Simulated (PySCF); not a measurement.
**CH5B2FO: NMR shifts at several levels of theory**

Aim: compute the NMR shifts of CH5B2FO (`CBOBF`) at several levels, and see how far they spread and what each costs.

Programs: PySCF 2.14.0, with density-fitted response routines of our own. Each step states its level of theory. These are calculated values for one molecule in the gas phase, unless marked as measured. Atoms are numbered from 0 throughout.

## (1) The molecule as given

10 atoms, charge 0, multiplicity 1; geometry from: GFN2-xTB. The atoms were then displaced at random by about 0.01 Å, so the start is not that level's minimum.

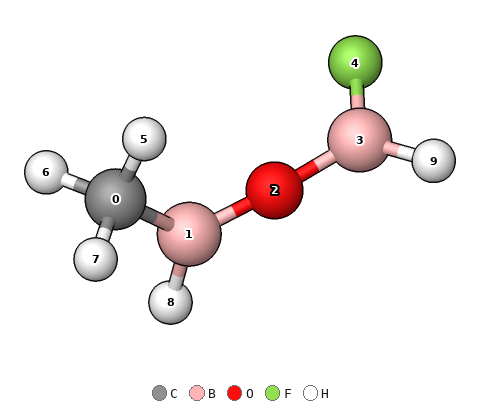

As it starts; carbon grey, boron pink, oxygen red, fluorine green, hydrogen white, atoms numbered; sticks join atoms by distance.

## (2) Geometry optimisation at PBE0-D3(BJ)/def2-SVP

What the job is given:

```
{"job": {"xc": "PBE0", "basis": "def2-SVP", "d3": "d3bj", "grid": 1, "shake": 0.01, "kind": "geom"}, "charge": 0, "multiplicity": 1}
C     -1.575250     0.206940    -0.175780
B     -0.379380    -0.619830     0.375650
O      0.839140    -0.196970     0.226160
B      2.099170     0.212340    -0.014210
F      2.650900    -0.194910    -1.157560
H     -1.292290     1.178060    -0.631310
H     -2.129060    -0.337530    -0.932460
H     -2.294870     0.456670     0.605370
H     -0.552540    -1.627690     0.967900
H      2.684620     0.902000     0.715180
```

The run is started by

```
$ OMP_NUM_THREADS=1 python probes_run.py task.json out
```

This one command runs all jobs of the session in turn.

Output:

```text
step   0  E = -265.53200781  max force = 0.058020
step   1  E = -265.53648380  max force = 0.010234
step   2  E = -265.53635421  max force = 0.007102
step   3  E = -265.53682387  max force = 0.002244
step   4  E = -265.53689529  max force = 0.002168
step   5  E = -265.53695592  max force = 0.002688
step   6  E = -265.53700751  max force = 0.001589
step   7  E = -265.53704105  max force = 0.000858
step   8  E = -265.53706611  max force = 0.001084
step   9  E = -265.53692029  max force = 0.002667
step  10  E = -265.53706999  max force = 0.001092
step  11  E = -265.53710675  max force = 0.000673
step  12  E = -265.53710735  max force = 0.000639
step  13  E = -265.53711025  max force = 0.000668
step  14  E = -265.53711302  max force = 0.000678
step  15  E = -265.53711548  max force = 0.000653
step  16  E = -265.53711759  max force = 0.000600
step  17  E = -265.53711907  max force = 0.000535
step  18  E = -265.53711952  max force = 0.000498
step  19  E = -265.53711965  max force = 0.000477
step  20  E = -265.53711967  max force = 0.000469
step  21  E = -265.53711968  max force = 0.000465
step  22  E = -265.53711968  max force = 0.000463
step  23  E = -265.53711968  max force = 0.000460
step  24  E = -265.53711968  max force = 0.000457
step  25  E = -265.53711967  max force = 0.000456
step  26  E = -265.53711966  max force = 0.000453
step  27  E = -265.53711965  max force = 0.000451
step  28  E = -265.53711964  max force = 0.000449
optimisation converged
```

Wall time 1.7 min (1 thread of Arm Neoverse N1, shared host); peak memory 0.38 GiB.

Along the way: (the energy doesn't fall at every step)

| step | energy from step 0 (eV) | largest force component (eV/Å) |
| --- | --- | --- |
| 0 | 0.0000 | 2.9835 |
| 1 | -0.1218 | 0.5263 |
| 2 | -0.1183 | 0.3652 |
| 3 | -0.1311 | 0.1154 |
| 4 | -0.1330 | 0.1115 |
| 5 | -0.1346 | 0.1382 |
| 6 | -0.1360 | 0.0817 |
| 7 | -0.1370 | 0.0441 |
| 8 | -0.1376 | 0.0557 |
| 9 | -0.1337 | 0.1371 |
| 10 | -0.1377 | 0.0562 |
| 11 | -0.1387 | 0.0346 |
| 12 | -0.1388 | 0.0329 |
| 13 | -0.1388 | 0.0343 |
| 14 | -0.1389 | 0.0349 |
| 15 | -0.1390 | 0.0336 |
| 16 | -0.1390 | 0.0309 |
| 17 | -0.1391 | 0.0275 |
| 18 | -0.1391 | 0.0256 |
| 19 | -0.1391 | 0.0245 |
| 20 | -0.1391 | 0.0241 |
| 21 | -0.1391 | 0.0239 |
| 22 | -0.1391 | 0.0238 |
| 23 | -0.1391 | 0.0237 |
| 24 | -0.1391 | 0.0235 |
| 25 | -0.1391 | 0.0234 |
| 26 | -0.1391 | 0.0233 |
| 27 | -0.1391 | 0.0232 |
| 28 | -0.1391 | 0.0231 |

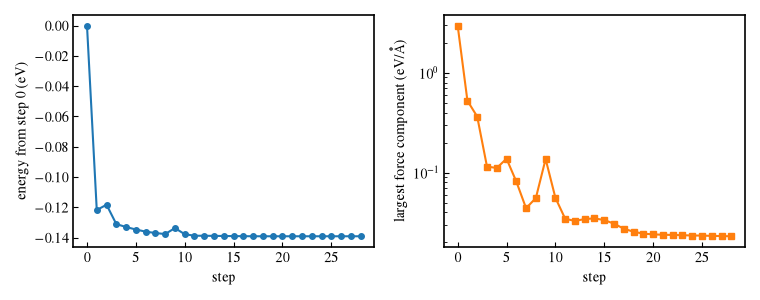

Energy and largest force along the relaxation.

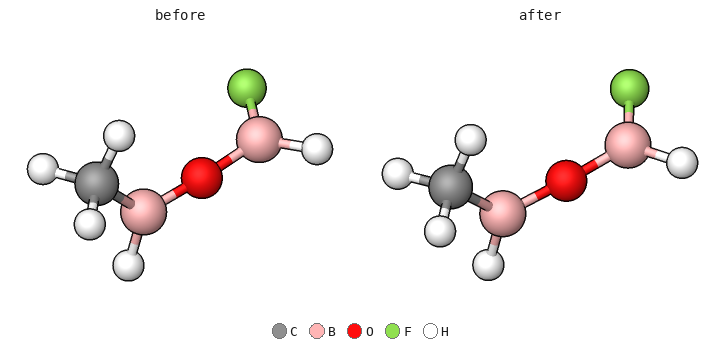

Before and after, at one scale.

Close pairs (by a distance rule), those that changed most:

| bond | before (Å) | after (Å) | change (Å) |
| --- | --- | --- | --- |
| B1–O2 | 1.298 | 1.347 | +0.048 |
| B3–H9 | 1.162 | 1.205 | +0.043 |
| B1–H8 | 1.182 | 1.213 | +0.032 |
| C0–H6 | 1.084 | 1.104 | +0.019 |
| O2–B3 | 1.346 | 1.330 | -0.016 |
| C0–H7 | 1.091 | 1.104 | +0.012 |
| C0–H5 | 1.109 | 1.099 | -0.010 |
| C0–B1 | 1.555 | 1.563 | +0.008 |

The end geometry stands in the next job.

| at the end point | value |
| --- | --- |
| point group (found at 0.08 Å tolerance) | C1 |
| rotational constants (GHz, main isotopes) | 16.856, 2.290, 2.191 |
| dipole moment (D) | 1.36 |

## (3) Nuclear shieldings: HF/pcSseg-2

What the job is given:

```
{"job": {"kind": "nmr", "xc": "HF", "basis": "pcSseg-2", "pop": false}, "charge": 0, "multiplicity": 1}
C     -1.586990     0.037528    -0.289185
B     -0.335574    -0.695124     0.294586
O      0.892172    -0.144748     0.233614
B      2.061917     0.480358     0.133340
F      2.797160     0.291301    -0.952714
H     -1.364962     1.013971    -0.743001
H     -2.070361    -0.606687    -1.043742
H     -2.341170     0.172529     0.505025
H     -0.416003    -1.784019     0.823929
H      2.469738     1.207414     1.003294
```

Level: GIAO HF/pcSseg-2 NMR shielding, non-relativistic, gas phase.

Output:

```text
final grid: 83296 points
cycle   1  E = -264.6172073753  dE =  6.572e-01  |g| = 6.431e-01  |ddm| = 2.011e+00
cycle   2  E = -264.6923404302  dE = -7.513e-02  |g| = 3.537e-01  |ddm| = 4.906e-01
cycle   3  E = -264.7114149463  dE = -1.907e-02  |g| = 6.025e-02  |ddm| = 1.955e-01
cycle   4  E = -264.7126049906  dE = -1.190e-03  |g| = 1.040e-02  |ddm| = 1.094e-01
cycle   5  E = -264.7126431045  dE = -3.811e-05  |g| = 3.665e-03  |ddm| = 1.708e-02
cycle   6  E = -264.7126468949  dE = -3.790e-06  |g| = 1.350e-03  |ddm| = 4.898e-03
cycle   7  E = -264.7126474402  dE = -5.452e-07  |g| = 2.476e-04  |ddm| = 2.127e-03
cycle   8  E = -264.7126474727  dE = -3.255e-08  |g| = 5.864e-05  |ddm| = 5.133e-04
cycle   9  E = -264.7126474744  dE = -1.718e-09  |g| = 1.686e-05  |ddm| = 9.215e-05
cycle  10  E = -264.7126474745  dE = -1.232e-10  |g| = 4.296e-06  |ddm| = 2.295e-05
converged SCF energy = -264.7126474745

GIAO shielding tensors (ppm)
atom      isotropic    diamagn.    paramagn.     s11        s22        s33       span
  0 C      181.437     241.355     -59.917    165.784    180.442    198.086     32.302
  1 B       67.402     192.537    -125.135     12.168     82.206    107.832     95.663
  2 O      118.822     420.241    -301.419     62.697    106.700    187.068    124.371
  3 B       93.696     190.703     -97.007     81.198     97.465    102.424     21.226
  4 F      297.071     468.959    -171.889    157.310    338.005    395.897    238.586
  5 H       31.358      31.270       0.088     27.610     29.955     36.509      8.899
  6 H       30.985      28.677       2.308     27.671     28.621     36.664      8.993
  7 H       30.997      28.672       2.325     27.668     28.615     36.710      9.042
  8 H       26.708      28.467      -1.759     24.783     26.281     29.058      4.275
  9 H       27.442      27.776      -0.334     24.463     26.764     31.099      6.635
```

Run time: 17 s. Hardware: 1 thread of Arm Neoverse N1, shared host; peak memory 0.99 GiB.

The references, computed at this level on geometries of the same kind, shield at (ppm): 1H TMS 31.68, 13C TMS 191.5, 19F CFCl3 245.3, 17O H2O 326.3, 11B BF3·OEt2 114.5. Their shielding less the atom's gives the shift. The references are single molecules in the gas phase, so shifts against H2O, NH3, PH3, H3PO4 or CFCl3 are not on the usual liquid scales and can be off by tens of ppm. Atoms listed in one row are averaged.

| atoms | environment | σ (ppm) | δ (ppm) |
| --- | --- | --- | --- |
| C0 | methyl carbon bonded to B | 181.4 | 10.0 |
| H8 | hydrogen on a boron bonded to C, O | 26.71 | 4.97 |
| H9 | hydrogen on a boron bonded to F, O | 27.44 | 4.24 |
| H5, H6, H7 | hydrogen on a methyl carbon bonded to B | 31.11 | 0.57 |
| B1 | boron bonded to C, O, H | 67.4 | 47.1 |
| B3 | boron bonded to F, O, H | 93.7 | 20.8 |
| O2 | oxygen bonded to 2 B | 118.8 | 207.5 |
| F4 | fluorine bonded to B | 297.1 | -51.8 |

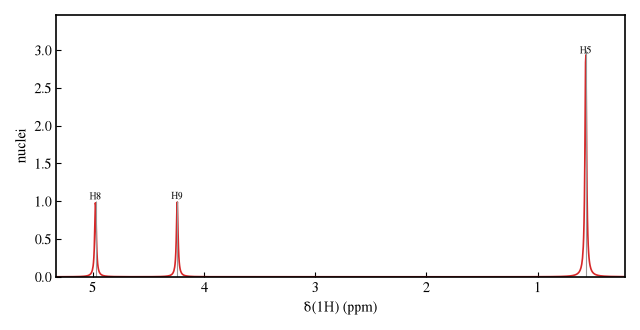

1H lines at the computed shifts, without couplings. Lines are broadened to a width of 0.02 ppm (Lorentzian).

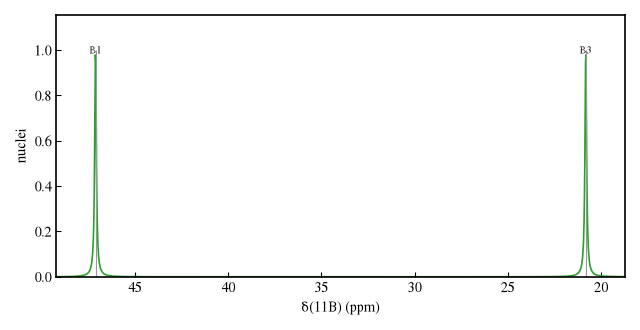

11B lines at the computed shifts, without couplings. Lines are broadened to a width of 0.11 ppm (Lorentzian).

## (4) Shielding tensors: LDA/pcSseg-2

Same as in step 3 but for these lines:

```diff
@@ -1,2 +1,2 @@
-{"job": {"kind": "nmr", "xc": "HF", "basis": "pcSseg-2", "pop": false}, "charge": 0, "multiplicity": 1}
+{"job": {"kind": "nmr", "xc": "LDA", "basis": "pcSseg-2", "pop": false}, "charge": 0, "multiplicity": 1}
 C     -1.586990     0.037528    -0.289185
```

Method: GIAO LDA/pcSseg-2 NMR shielding, non-relativistic, gas phase.

Output:

```text
coarse grid: 8536 points
cycle   1  E = -263.8667613155  dE =  3.815e-01  |g| = 9.162e-01  |ddm| = 2.636e+00
cycle   2  E = -263.2919551448  dE =  5.748e-01  |g| = 1.931e+00  |ddm| = 1.367e+00
cycle   3  E = -264.0017396776  dE = -7.098e-01  |g| = 3.272e-01  |ddm| = 1.028e+00
cycle   4  E = -264.0213014364  dE = -1.956e-02  |g| = 9.922e-02  |ddm| = 1.728e-01
cycle   5  E = -264.0226324419  dE = -1.331e-03  |g| = 4.071e-02  |ddm| = 7.194e-02
cycle   6  E = -264.0229096345  dE = -2.772e-04  |g| = 1.136e-02  |ddm| = 2.677e-02
cycle   7  E = -264.0229362902  dE = -2.666e-05  |g| = 2.539e-03  |ddm| = 8.739e-03
cycle   8  E = -264.0229377580  dE = -1.468e-06  |g| = 5.749e-04  |ddm| = 2.449e-03
final grid: 83296 points
cycle   9  E = -264.0170109928  dE = -1.607e-04  |g| = 7.357e-03  |ddm| = 5.643e-02
cycle  10  E = -264.0169917457  dE =  1.925e-05  |g| = 1.305e-02  |ddm| = 9.068e-03
cycle  11  E = -264.0170195222  dE = -2.778e-05  |g| = 1.189e-03  |ddm| = 6.115e-03
cycle  12  E = -264.0170196758  dE = -1.535e-07  |g| = 5.766e-04  |ddm| = 8.633e-04
cycle  13  E = -264.0170197528  dE = -7.705e-08  |g| = 8.405e-05  |ddm| = 3.315e-04
cycle  14  E = -264.0170197538  dE = -1.025e-09  |g| = 4.757e-05  |ddm| = 6.516e-05
cycle  15  E = -264.0170197542  dE = -3.564e-10  |g| = 1.097e-05  |ddm| = 2.099e-05
converged SCF energy = -264.0170197542

GIAO shielding tensors (ppm)
atom      isotropic    diamagn.    paramagn.     s11        s22        s33       span
  0 C      169.021     246.760     -77.739    144.513    171.120    191.430     46.917
  1 B       39.680     194.676    -154.996    -30.028     54.875     94.194    124.222
  2 O       21.406     405.174    -383.768    -47.310     14.237     97.293    144.603
  3 B       70.946     194.340    -123.394     59.375     66.296     87.166     27.791
  4 F      223.882     468.595    -244.712     60.642    243.838    367.167    306.526
  5 H       30.403      30.603      -0.200     27.224     28.994     34.991      7.767
  6 H       29.979      28.858       1.121     27.015     27.785     35.136      8.121
  7 H       29.977      28.841       1.135     27.004     27.775     35.151      8.147
  8 H       24.966      28.741      -3.775     23.659     23.762     27.476      3.817
  9 H       25.866      28.169      -2.303     23.470     25.613     28.515      5.044
```

Wall time 36 s (1 thread of Arm Neoverse N1, shared host); peak memory 0.74 GiB.

In short: δ C0 11.3, B1 51.3, B3 20.0, O2 313.0, H8 5.80, H9 4.91 ppm.

## (5) Shielding tensors: PBE/pcSseg-2

Same as in step 4 but for these lines:

```diff
@@ -1,2 +1,2 @@
-{"job": {"kind": "nmr", "xc": "LDA", "basis": "pcSseg-2", "pop": false}, "charge": 0, "multiplicity": 1}
+{"job": {"kind": "nmr", "xc": "PBE", "basis": "pcSseg-2", "pop": false}, "charge": 0, "multiplicity": 1}
 C     -1.586990     0.037528    -0.289185
```

Level: GIAO PBE/pcSseg-2 NMR shielding, non-relativistic, gas phase.

Output:

```text
coarse grid: 8536 points
cycle   1  E = -265.6655111662  dE =  3.891e-01  |g| = 9.127e-01  |ddm| = 2.070e+00
cycle   2  E = -265.1332841051  dE =  5.322e-01  |g| = 1.876e+00  |ddm| = 1.380e+00
cycle   3  E = -265.7996175515  dE = -6.663e-01  |g| = 3.049e-01  |ddm| = 1.037e+00
cycle   4  E = -265.8167234005  dE = -1.711e-02  |g| = 9.723e-02  |ddm| = 1.662e-01
cycle   5  E = -265.8180465080  dE = -1.323e-03  |g| = 3.804e-02  |ddm| = 6.683e-02
cycle   6  E = -265.8182939419  dE = -2.474e-04  |g| = 1.032e-02  |ddm| = 2.506e-02
cycle   7  E = -265.8183165641  dE = -2.262e-05  |g| = 2.125e-03  |ddm| = 8.018e-03
cycle   8  E = -265.8183175673  dE = -1.003e-06  |g| = 5.191e-04  |ddm| = 2.127e-03
final grid: 83296 points
cycle   9  E = -265.8194084964  dE = -1.848e-04  |g| = 1.175e-02  |ddm| = 7.008e-02
cycle  10  E = -265.8193351991  dE =  7.330e-05  |g| = 2.291e-02  |ddm| = 1.633e-02
cycle  11  E = -265.8194336129  dE = -9.841e-05  |g| = 3.485e-03  |ddm| = 1.017e-02
cycle  12  E = -265.8194360478  dE = -2.435e-06  |g| = 5.639e-04  |ddm| = 2.174e-03
cycle  13  E = -265.8194361199  dE = -7.206e-08  |g| = 1.692e-04  |ddm| = 5.697e-04
cycle  14  E = -265.8194361274  dE = -7.489e-09  |g| = 3.434e-05  |ddm| = 2.040e-04
cycle  15  E = -265.8194361276  dE = -1.918e-10  |g| = 1.675e-05  |ddm| = 3.176e-05
converged SCF energy = -265.8194361276

GIAO shielding tensors (ppm)
atom      isotropic    diamagn.    paramagn.     s11        s22        s33       span
  0 C      168.794     245.499     -76.706    147.900    169.294    189.186     41.285
  1 B       45.375     194.645    -149.270    -18.122     59.523     94.722    112.844
  2 O       36.707     401.431    -364.724    -26.342     26.438    110.024    136.366
  3 B       74.438     194.294    -119.856     65.234     69.635     88.444     23.209
  4 F      231.823     469.279    -237.456     73.165    256.625    365.679    292.514
  5 H       30.849      30.968      -0.120     27.736     29.509     35.300      7.564
  6 H       30.406      28.922       1.484     27.552     28.293     35.373      7.822
  7 H       30.406      28.909       1.496     27.542     28.282     35.392      7.850
  8 H       25.540      28.996      -3.456     24.281     24.440     27.899      3.617
  9 H       26.390      28.409      -2.019     23.988     26.097     29.086      5.098
```

It took 43 s on 1 thread of Arm Neoverse N1, shared host; peak memory 0.89 GiB.

Key values: δ C0 10.6, B1 47.3, B3 18.3, O2 291.2, H8 5.64, H9 4.79 ppm.

## (6) NMR shieldings: BLYP/pcSseg-2

Same as in step 5 but for these lines:

```diff
@@ -1,2 +1,2 @@
-{"job": {"kind": "nmr", "xc": "PBE", "basis": "pcSseg-2", "pop": false}, "charge": 0, "multiplicity": 1}
+{"job": {"kind": "nmr", "xc": "BLYP", "basis": "pcSseg-2", "pop": false}, "charge": 0, "multiplicity": 1}
 C     -1.586990     0.037528    -0.289185
```

Method: GIAO BLYP/pcSseg-2 NMR shielding, non-relativistic, gas phase.

Output:

```text
coarse grid: 8536 points
cycle   1  E = -265.8954277090  dE =  4.014e-01  |g| = 1.003e+00  |ddm| = 2.030e+00
cycle   2  E = -265.2105013619  dE =  6.849e-01  |g| = 2.103e+00  |ddm| = 1.539e+00
cycle   3  E = -266.0511698636  dE = -8.407e-01  |g| = 3.421e-01  |ddm| = 1.184e+00
cycle   4  E = -266.0721585664  dE = -2.099e-02  |g| = 1.227e-01  |ddm| = 1.917e-01
cycle   5  E = -266.0743006243  dE = -2.142e-03  |g| = 4.428e-02  |ddm| = 8.020e-02
cycle   6  E = -266.0746299490  dE = -3.293e-04  |g| = 1.264e-02  |ddm| = 2.928e-02
cycle   7  E = -266.0746643245  dE = -3.438e-05  |g| = 2.280e-03  |ddm| = 9.351e-03
cycle   8  E = -266.0746654594  dE = -1.135e-06  |g| = 6.031e-04  |ddm| = 2.457e-03
final grid: 83296 points
cycle   9  E = -266.0770862106  dE = -1.759e-04  |g| = 7.333e-03  |ddm| = 6.035e-02
cycle  10  E = -266.0770691240  dE =  1.709e-05  |g| = 1.141e-02  |ddm| = 1.024e-02
cycle  11  E = -266.0770973255  dE = -2.820e-05  |g| = 1.324e-03  |ddm| = 6.447e-03
cycle  12  E = -266.0770974903  dE = -1.648e-07  |g| = 8.150e-04  |ddm| = 9.795e-04
cycle  13  E = -266.0770976016  dE = -1.113e-07  |g| = 1.860e-04  |ddm| = 3.903e-04
cycle  14  E = -266.0770976074  dE = -5.757e-09  |g| = 6.504e-05  |ddm| = 1.364e-04
cycle  15  E = -266.0770976081  dE = -7.198e-10  |g| = 2.005e-05  |ddm| = 3.918e-05
converged SCF energy = -266.0770976081

GIAO shielding tensors (ppm)
atom      isotropic    diamagn.    paramagn.     s11        s22        s33       span
  0 C      164.735     243.037     -78.302    144.799    164.116    185.290     40.491
  1 B       43.987     191.956    -147.968    -18.727     58.372     92.317    111.044
  2 O       37.440     399.392    -361.953    -23.996     26.309    110.006    134.002
  3 B       73.146     192.296    -119.150     63.864     68.876     86.699     22.835
  4 F      234.288     469.812    -235.524     77.056    260.922    364.887    287.832
  5 H       31.067      30.910       0.157     28.080     29.828     35.292      7.211
  6 H       30.610      29.220       1.390     27.872     28.630     35.329      7.456
  7 H       30.612      29.219       1.393     27.867     28.622     35.348      7.481
  8 H       25.858      29.288      -3.430     24.589     24.873     28.112      3.523
  9 H       26.663      28.688      -2.024     24.248     26.406     29.336      5.088
```

It took 43 s on 1 thread of Arm Neoverse N1, shared host; peak memory 0.89 GiB.

This run: δ C0 10.3, B1 47.1, B3 18.0, O2 287.7, H8 5.52, H9 4.71 ppm.

## (7) NMR shieldings: BP86/pcSseg-2

Same as in step 6 but for these lines:

```diff
@@ -1,2 +1,2 @@
-{"job": {"kind": "nmr", "xc": "BLYP", "basis": "pcSseg-2", "pop": false}, "charge": 0, "multiplicity": 1}
+{"job": {"kind": "nmr", "xc": "BP86", "basis": "pcSseg-2", "pop": false}, "charge": 0, "multiplicity": 1}
 C     -1.586990     0.037528    -0.289185
```

Method: GIAO BP86/pcSseg-2 NMR shielding, non-relativistic, gas phase.

Output:

```text
coarse grid: 8536 points
cycle   1  E = -265.9729693672  dE =  3.930e-01  |g| = 9.292e-01  |ddm| = 2.040e+00
cycle   2  E = -265.4371639105  dE =  5.358e-01  |g| = 1.895e+00  |ddm| = 1.334e+00
cycle   3  E = -266.1102942270  dE = -6.731e-01  |g| = 3.037e-01  |ddm| = 1.001e+00
cycle   4  E = -266.1272334237  dE = -1.694e-02  |g| = 9.990e-02  |ddm| = 1.655e-01
cycle   5  E = -266.1286378049  dE = -1.404e-03  |g| = 3.782e-02  |ddm| = 6.804e-02
cycle   6  E = -266.1288782284  dE = -2.404e-04  |g| = 1.020e-02  |ddm| = 2.430e-02
cycle   7  E = -266.1289005235  dE = -2.230e-05  |g| = 2.128e-03  |ddm| = 7.800e-03
cycle   8  E = -266.1289015411  dE = -1.018e-06  |g| = 5.385e-04  |ddm| = 2.085e-03
final grid: 83296 points
cycle   9  E = -266.1294975655  dE = -1.781e-04  |g| = 9.590e-03  |ddm| = 6.162e-02
cycle  10  E = -266.1294552399  dE =  4.233e-05  |g| = 1.857e-02  |ddm| = 1.187e-02
cycle  11  E = -266.1295112828  dE = -5.604e-05  |g| = 2.421e-03  |ddm| = 7.863e-03
cycle  12  E = -266.1295124405  dE = -1.158e-06  |g| = 7.233e-04  |ddm| = 1.589e-03
cycle  13  E = -266.1295125002  dE = -5.974e-08  |g| = 2.318e-04  |ddm| = 4.581e-04
cycle  14  E = -266.1295125098  dE = -9.610e-09  |g| = 6.577e-05  |ddm| = 1.777e-04
cycle  15  E = -266.1295125107  dE = -8.740e-10  |g| = 1.184e-05  |ddm| = 4.576e-05
converged SCF energy = -266.1295125107

GIAO shielding tensors (ppm)
atom      isotropic    diamagn.    paramagn.     s11        s22        s33       span
  0 C      168.726     245.547     -76.821    148.162    169.486    188.530     40.367
  1 B       46.517     194.304    -147.787    -16.107     60.742     94.915    111.022
  2 O       40.012     401.617    -361.604    -22.475     30.035    112.477    134.952
  3 B       75.213     194.285    -119.073     66.240     70.707     88.691     22.451
  4 F      234.181     468.526    -234.345     76.233    258.761    367.549    291.317
  5 H       30.905      31.111      -0.206     27.791     29.596     35.328      7.537
  6 H       30.475      29.029       1.446     27.636     28.372     35.416      7.780
  7 H       30.475      29.018       1.457     27.625     28.361     35.438      7.813
  8 H       25.632      28.982      -3.351     24.359     24.562     27.974      3.615
  9 H       26.469      28.446      -1.977     24.057     26.168     29.181      5.124
```

It took 43 s on 1 thread of Arm Neoverse N1, shared host; peak memory 0.73 GiB.

This run: δ C0 10.4, B1 46.8, B3 18.1, O2 286.1, H8 5.60, H9 4.77 ppm.

(Continued in part 2 of 2.)
